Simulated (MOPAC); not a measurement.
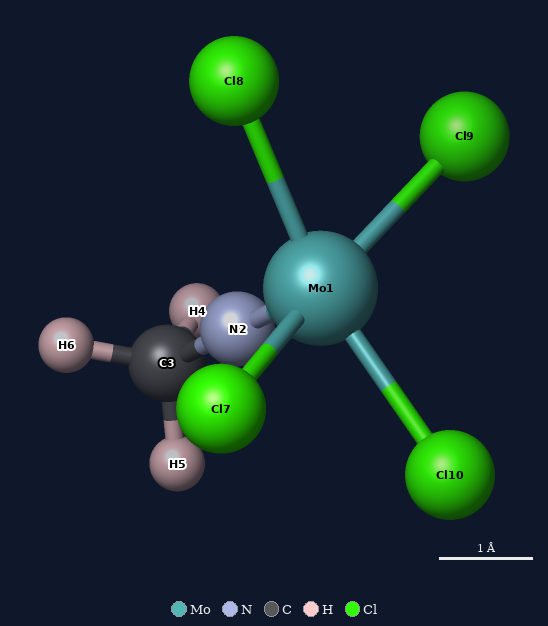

**Figure 1.** The structure (ball-and-stick view, seen at a tilt; atoms are numbered from 1 in the order of the input). Sticks mark near contacts. Bond lengths as drawn: Cl–Mo 2.46 to 2.49 Å, C–H 1.11 Å, C–N 1.44 Å and Mo–N 1.69 Å.

# Run report: CH3Cl4MoN (charge −1), frequency calculation (part 1 of 3)

System: CH3Cl4MoN, charge −1, multiplicity 2, SMILES C[N]=[Mo-]([Cl])([Cl])([Cl])[Cl].
Method: PM6-DH+, unrestricted, dispersion DH+, COSMO solvent dmso (MOPAC 23.2.5).

The geometry was optimised with PM6-DH+.

## Log
```
MOPAC v23.2.5
PM6-DH+ CALCULATION RESULTS

 *  PM6-DH+    - CORRECT DISPERSION AND HYDROGEN BOND TERMS USING PM6-DH+
 *  UHF        - UNRESTRICTED HARTREE-FOCK CALCULATION
 *
 *
 *
 *                 CHARGE ON SYSTEM = -1
 *
 *
 *
 *  EPS=46.8   - USE COSMO IMPLICIT SOLVATION MODEL
 *  PRECISE    - TIGHTER CRITERIA TO BE USED
 *  FORCE      - FORCE CALCULATION SPECIFIED
 *  THREADS=1  - MULTI-THREADING NOT USED
 *  AUX        - OUTPUT AUXILIARY INFORMATION
 *  THERMO     - THERMODYNAMIC QUANTITIES TO BE CALCULATED
PM6-DH+ CHARGE=-1 THERMO UHF PRECISE EPS=46.8 FORCE AUX(PRECISION=9) THREADS=1
 CH3Cl4MoN frequencies

   ATOM   CHEMICAL          X               Y               Z
  NUMBER   SYMBOL      (ANGSTROMS)     (ANGSTROMS)     (ANGSTROMS)

     1      Mo          0.01985600  *  -0.01945400  *  -1.34611100  *
     2       N          0.00149200  *  -0.02631400  *   0.34234700  *
     3       C         -0.01845900  *  -0.03361100  *   1.77788000  *
     4       H         -1.04273700  *   0.13486400  *   2.17556600  *
     5       H          0.33458600  *  -1.00399100  *   2.18958800  *
     6       H          0.63387900  *   0.76041600  *   2.20219000  *
     7      Cl          2.43588800  *  -0.24979500  *  -1.88909800  *
     8      Cl         -0.22840000  *   2.39641800  *  -1.88058200  *
     9      Cl         -2.37427700  *   0.31104900  *  -1.82428200  *
    10      Cl          0.37059400  *  -2.41799600  *  -1.80464500  *

          CARTESIAN COORDINATES

    NO.       ATOM           X           Y           Z

     1        Mo          0.0199     -0.0195     -1.3461
     2         N          0.0015     -0.0263      0.3423
     3         C         -0.0185     -0.0336      1.7779
     4         H         -1.0427      0.1349      2.1756
     5         H          0.3346     -1.0040      2.1896
     6         H          0.6339      0.7604      2.2022
     7        Cl          2.4359     -0.2498     -1.8891
     8        Cl         -0.2284      2.3964     -1.8806
     9        Cl         -2.3743      0.3110     -1.8243
    10        Cl          0.3706     -2.4180     -1.8046

 "Third-Generation Hydrogen-Bonding Corrections for Semiempirical QM Methods and Force Fields"

           Empirical Formula: C H3 N Mo Cl4  =    10 atoms

      MOLECULAR POINT GROUP   :   C1

          UHF CALCULATION, NO. OF ALPHA ELECTRONS =   24
                           NO. OF BETA  ELECTRONS =   23

          *********************************************
          *                                           *
          *                 WARNING                   *
          *                                           *
          *********************************************

          Dispersion parameters missing for Molybdenum

          *********************************************
          *                                           *
          *              END OF WARNING               *
          *                                           *
          *********************************************

          HEAT OF FORMATION =    -227.237114 KCALS/MOLE

          CARTESIAN COORDINATE DERIVATIVES

   NUMBER  ATOM         X            Y            Z

     1      Mo     -1.851104     0.634194     0.178496
     2       N     -1.603066    -0.013977    -0.160120
     3       C      0.454949     0.040966    -0.049459
     4       H      0.022188     0.028929     0.141319
     5       H     -0.046543     0.121798    -0.105063
     6       H     -0.023141    -0.024718     0.022291
     7      Cl      0.695043     1.289145     0.669886
     8      Cl      0.739324     0.532243     0.087785
     9      Cl      0.882372    -2.032305    -0.448201
    10      Cl      0.729968    -0.576281    -0.336915

 DIPOLE           X         Y         Z       TOTAL
 POINT-CHG.    10.146     0.787     0.374    10.183
 HYBRID        -2.634    -0.199    -0.095     2.643
 SUM            7.512     0.588     0.279     7.540

          GRADIENT NORM =   4.02963

                              **** WARNING ****

           GRADIENT IS VERY LARGE FOR A THERMO CALCULATION
           RESULTS ARE LIKELY TO BE INACCURATE IF THERE ARE
           ANY LOW-LYING VIBRATIONS (LESS THAN ABOUT 400CM-1)
           GRADIENT NORM SHOULD BE LESS THAN ABOUT 1.0 FOR THERMO
           TO GIVE ACCURATE RESULTS

          TIME FOR SCF CALCULATION =    0.19

          TIME FOR DERIVATIVES     =    0.02

          MOLECULAR WEIGHT =  266.79

          ROTATIONAL CONSTANTS IN CM(-1)

          A =    0.03062696   B =    0.02258458   C =    0.02010911

           PRINCIPAL MOMENTS OF INERTIA IN UNITS OF 10**(-40)*GRAM-CM**2

          A =      913.9904   B =     1239.4630   C =     1392.0434

          ORIENTATION OF MOLECULE IN FORCE CALCULATION

    NO.       ATOM         X         Y         Z

     1         Mo      -0.0015    0.0173    0.0094
     2          N       1.6871    0.0173    0.0094
     3          C       3.1228    0.0218    0.0094
     4          H       3.5309    0.9337   -0.4780
     5          H       3.5345   -0.0070    1.0416
     6          H       3.5367   -0.8551   -0.5344
     7         Cl      -0.5698   -2.1917    1.0007
     8         Cl      -0.5430   -0.5141   -2.3587
     9         Cl      -0.4549    2.1853   -1.0694
    10         Cl      -0.4541    0.4575    2.3943

    FIRST DERIVATIVES WILL BE USED IN THE CALCULATION OF SECOND DERIVATIVES

          ESTIMATED TIME TO COMPLETE CALCULATION =       25.31 SECONDS

    FOR POINT-GROUP C1   THERE ARE   1 UNIQUE SYMMETRY FUNCTIONS.

 STEP:   1 TIME =     0.23 SECS, INTEGRAL =      0.23 TIME LEFT: 172799.56
 STEP:   2 TIME =     0.26 SECS, INTEGRAL =      0.49 TIME LEFT: 172799.30
 STEP:   3 TIME =     0.24 SECS, INTEGRAL =      0.73 TIME LEFT: 172799.06
 STEP:   4 TIME =     0.24 SECS, INTEGRAL =      0.97 TIME LEFT: 172798.82
 STEP:   5 TIME =     0.23 SECS, INTEGRAL =      1.20 TIME LEFT: 172798.59
 STEP:   6 TIME =     0.25 SECS, INTEGRAL =      1.45 TIME LEFT: 172798.34
 STEP:   7 TIME =     0.19 SECS, INTEGRAL =      1.64 TIME LEFT: 172798.15
 STEP:   8 TIME =     0.18 SECS, INTEGRAL =      1.82 TIME LEFT: 172797.97
 STEP:   9 TIME =     0.19 SECS, INTEGRAL =      2.01 TIME LEFT: 172797.78
 STEP:  10 TIME =     0.18 SECS, INTEGRAL =      2.19 TIME LEFT: 172797.60
 STEP:  11 TIME =     0.17 SECS, INTEGRAL =      2.36 TIME LEFT: 172797.43
 STEP:  12 TIME =     0.17 SECS, INTEGRAL =      2.53 TIME LEFT: 172797.26
 STEP:  13 TIME =     0.18 SECS, INTEGRAL =      2.71 TIME LEFT: 172797.08
 STEP:  14 TIME =     0.19 SECS, INTEGRAL =      2.90 TIME LEFT: 172796.89
 STEP:  15 TIME =     0.16 SECS, INTEGRAL =      3.06 TIME LEFT: 172796.73
 STEP:  16 TIME =     0.17 SECS, INTEGRAL =      3.23 TIME LEFT: 172796.55
 STEP:  17 TIME =     0.17 SECS, INTEGRAL =      3.41 TIME LEFT: 172796.38
 STEP:  18 TIME =     0.17 SECS, INTEGRAL =      3.57 TIME LEFT: 172796.21
 STEP:  19 TIME =     0.27 SECS, INTEGRAL =      3.84 TIME LEFT: 172795.95
 STEP:  20 TIME =     0.30 SECS, INTEGRAL =      4.14 TIME LEFT: 172795.65
 STEP:  21 TIME =     0.23 SECS, INTEGRAL =      4.37 TIME LEFT: 172795.42
 STEP:  22 TIME =     0.26 SECS, INTEGRAL =      4.63 TIME LEFT: 172795.16
 STEP:  23 TIME =     0.28 SECS, INTEGRAL =      4.91 TIME LEFT: 172794.88
 STEP:  24 TIME =     0.30 SECS, INTEGRAL =      5.21 TIME LEFT: 172794.58
 STEP:  25 TIME =     0.29 SECS, INTEGRAL =      5.49 TIME LEFT: 172794.30
 STEP:  26 TIME =     0.30 SECS, INTEGRAL =      5.80 TIME LEFT: 172793.99
 STEP:  27 TIME =     0.23 SECS, INTEGRAL =      6.03 TIME LEFT: 172793.76
 STEP:  28 TIME =     0.27 SECS, INTEGRAL =      6.30 TIME LEFT: 172793.49
 STEP:  29 TIME =     0.27 SECS, INTEGRAL =      6.57 TIME LEFT: 172793.22
 STEP:  30 TIME =     0.28 SECS, INTEGRAL =      6.84 TIME LEFT: 172792.95

(To convert to Hartree/Bohr^2, multiply by (10^(-21) x N x a0^2)/(4.184 x 627.51) =  0.0642)

           FORCE MATRIX IN MILLIDYNES/ANGSTROM

                 Mo  1       N  2       C  3       H  4       H  5       H  6
 ------------------------------------------------------------------------------
    Mo    1  10.630683
     N    2   8.611670  15.347715
     C    3   0.602502   5.358717  11.598779
     H    4   0.058979   0.813938   3.291350   4.100664
     H    5   0.055233   0.808285   3.265395   0.403958   4.065292
     H    6   0.063843   0.810644   3.270734   0.404258   0.408450   4.079558
    Cl    7   0.935649   0.122373   0.079804   0.014860   0.012641   0.025452
    Cl    8   0.939582   0.120576   0.076814   0.016289   0.014802   0.009850
    Cl    9   1.034341   0.138417   0.080801   0.010869   0.016139   0.014303
    Cl   10   1.000547   0.135374   0.079619   0.014704   0.020541   0.012352

                 Cl  7      Cl  8      Cl  9      Cl 10
 ------------------------------------------------------
    Cl    7   1.195166
    Cl    8   0.116915   1.186694
    Cl    9   0.200957   0.306173   1.260252
    Cl   10   0.297790   0.202616   0.108724   1.244512

          HEAT OF FORMATION =    -227.237114 KCALS/MOLE

          ZERO POINT ENERGY      26.796 KCAL/MOL

           NORMAL COORDINATE ANALYSIS (Total motion = 1 Angstrom)

   Root No.       1         2         3         4         5         6         7         8

                 1 A       2 A       3 A       4 A       5 A       6 A       7 A       8 A

                  22.3      64.8      72.3      86.2      98.2     138.9     149.9     155.5

           1    0.0020   -0.0031    0.0088   -0.0392    0.0469   -0.0435    0.0040    0.0010
           2   -0.0371    0.0168   -0.0114    0.0241    0.0295   -0.0012   -0.0128    0.0087
           3   -0.0208    0.0034    0.0028    0.0156    0.0154    0.0127    0.0286   -0.0121
           4    0.0020   -0.0034    0.0094   -0.0413    0.0495   -0.0448    0.0042    0.0011
           5   -0.0707   -0.0153    0.0211   -0.0149   -0.0184   -0.0034   -0.0181   -0.0070
           6   -0.0356    0.0187   -0.0231   -0.0275   -0.0205    0.0023    0.0268    0.0114
           7    0.0021   -0.0035    0.0096   -0.0415    0.0506   -0.0452    0.0043    0.0012
           8   -0.1021   -0.0661    0.0790   -0.0630   -0.0888    0.0002   -0.0187   -0.0331
           9   -0.0476    0.0459   -0.0835   -0.1016   -0.0779   -0.0158    0.0120    0.0499
          10    0.0175    0.0385   -0.0502   -0.0364    0.0746   -0.0544   -0.0006    0.0327
          11   -0.0986   -0.0162   -0.0001   -0.1271   -0.0967    0.0087   -0.1219   -0.1685
          12   -0.0283    0.1754   -0.2832   -0.2189   -0.0725   -0.0081   -0.1862   -0.1774
          13    0.0114   -0.0226    0.0551    0.0142    0.0921   -0.0315    0.0154   -0.0291
          14   -0.1386   -0.2188    0.3014    0.0284   -0.1358   -0.0136    0.1999    0.2295
          15   -0.0525    0.0496   -0.0967   -0.1222   -0.0962   -0.0219    0.0131    0.0692
          16   -0.0226   -0.0250    0.0224   -0.1012   -0.0160   -0.0497   -0.0032   -0.0022
          17   -0.0964   -0.0090   -0.0101   -0.1314   -0.0937    0.0094   -0.1290   -0.1775
          18   -0.0761   -0.0630    0.0700   -0.0380   -0.1195   -0.0334    0.1836    0.2789
          19    0.0582    0.1239   -0.0159    0.0402   -0.0305    0.0334    0.0099    0.0128
          20    0.0084   -0.0227   -0.0106   -0.0043    0.0211   -0.0893   -0.0348    0.0127
          21    0.0776   -0.0115    0.0124    0.0097   -0.0529   -0.1799   -0.0463    0.0035
          22    0.0409   -0.1027   -0.0167    0.0798    0.0049    0.0346   -0.0101   -0.0113
          23    0.0636    0.0017   -0.0005   -0.0031   -0.0379   -0.1532    0.0747   -0.0211
          24   -0.0356    0.0310    0.0145   -0.0007    0.0517    0.0412   -0.0006   -0.0035
          25   -0.0448    0.0718    0.0529    0.0209   -0.0737    0.0433   -0.0227   -0.0141
          26    0.0216    0.0219   -0.0003    0.0114   -0.0064    0.0626   -0.0465    0.0193
          27    0.0871   -0.0416    0.0207   -0.0375    0.0003    0.1278   -0.0528    0.0157
          28   -0.0614   -0.0818   -0.0519   -0.0008   -0.0687    0.0432    0.0085    0.0089
          29    0.0786   -0.0107   -0.0013   -0.0353   -0.0102    0.1843    0.0561   -0.0172
          30   -0.0383   -0.0148   -0.0090    0.0423    0.0019   -0.0173    0.0073   -0.0092

   Root No.       9        10        11        12        13        14        15        16

                 9 A      10 A      11 A      12 A      13 A      14 A      15 A      16 A

                 231.4     248.8     289.1     297.6     390.5     435.7     714.3    1065.4

           1   -0.0015    0.0039    0.0424    0.0050   -0.0003   -0.0000   -0.0488    0.0002
           2    0.0034    0.0737    0.0070   -0.0355   -0.0246    0.0171   -0.0001   -0.0003
           3   -0.0111    0.0387   -0.0211    0.0690   -0.0124   -0.0337   -0.0000    0.0015
           4   -0.0018    0.0040    0.0417    0.0050   -0.0001    0.0000    0.0939   -0.0005
           5    0.0099    0.0711    0.0072   -0.0538    0.1772   -0.0952    0.0003    0.0062
           6   -0.0106    0.0375   -0.0324    0.0968    0.0927    0.1829   -0.0007   -0.0516
           7   -0.0020    0.0043    0.0390    0.0046    0.0000    0.0002    0.2165   -0.0014
           8   -0.0029   -0.0417   -0.0030    0.0213   -0.0424    0.0168   -0.0008   -0.0085
           9    0.0148   -0.0230    0.0114   -0.0422   -0.0218   -0.0286    0.0009    0.0885
          10    0.0151    0.0632    0.0721   -0.1105    0.1374   -0.2050    0.2083   -0.1885
          11   -0.0004   -0.0708   -0.0131    0.0567   -0.1378    0.0707   -0.0061   -0.0451
          12    0.0346   -0.0274    0.0161   -0.0785   -0.0775   -0.1130    0.0034   -0.1895
          13   -0.0206    0.0543    0.0023    0.1297    0.1094    0.2240    0.2121    0.3314
          14   -0.0192   -0.1005    0.0068    0.0316   -0.1411    0.0544    0.0029    0.0096
          15    0.0215   -0.0458    0.0308   -0.0947   -0.0719   -0.1250   -0.0069   -0.0891
          16   -0.0012   -0.1022    0.0587   -0.0015   -0.2444   -0.0157    0.2152   -0.1303
          17   -0.0007   -0.0709   -0.0134    0.0586   -0.1349    0.0760    0.0100    0.0790
          18    0.0102   -0.0605    0.0387   -0.1070   -0.0726   -0.1379    0.0032   -0.1880
          19   -0.0620   -0.0185   -0.0441    0.0075   -0.0017    0.0021    0.0009   -0.0004
          20   -0.2091   -0.0986   -0.1688    0.0515    0.0080   -0.0124   -0.0007    0.0001
          21    0.0908    0.0513    0.0565   -0.0134   -0.0019    0.0058    0.0005   -0.0001
          22    0.0612   -0.0183   -0.0341   -0.0150   -0.0020   -0.0028    0.0008    0.0002
          23    0.0578   -0.0173   -0.0412   -0.0320    0.0030    0.0029    0.0000   -0.0001
          24    0.2213   -0.1121   -0.1273   -0.0822    0.0065    0.0129   -0.0007   -0.0002
          25   -0.0475    0.0120   -0.0309   -0.0195    0.0022   -0.0042    0.0008    0.0004
          26    0.1686   -0.0840    0.1398    0.1078    0.0086   -0.0132    0.0007   -0.0000
          27   -0.0884    0.0528   -0.0588   -0.0393   -0.0024    0.0064   -0.0005   -0.0001
          28    0.0540    0.0108   -0.0392    0.0096    0.0023    0.0048    0.0009   -0.0003
          29   -0.0289   -0.0065    0.0502   -0.0213    0.0033    0.0027    0.0001    0.0000
          30   -0.1964   -0.0999    0.1933   -0.0677    0.0085    0.0143    0.0007    0.0000

   Root No.      17        18        19        20        21        22        23        24

                17 A      18 A      19 A      20 A      21 A      22 A      23 A      24 A

                1070.4    1175.3    1186.4    1310.6    1514.5    2635.8    2641.8    2748.2
```

Timing: the MOPAC run behind this (10 atoms in its input) needed 7.5 s of wall time on one thread of Arm Neoverse N1. Command: `mopac calc.mop`. The host was shared with other jobs.
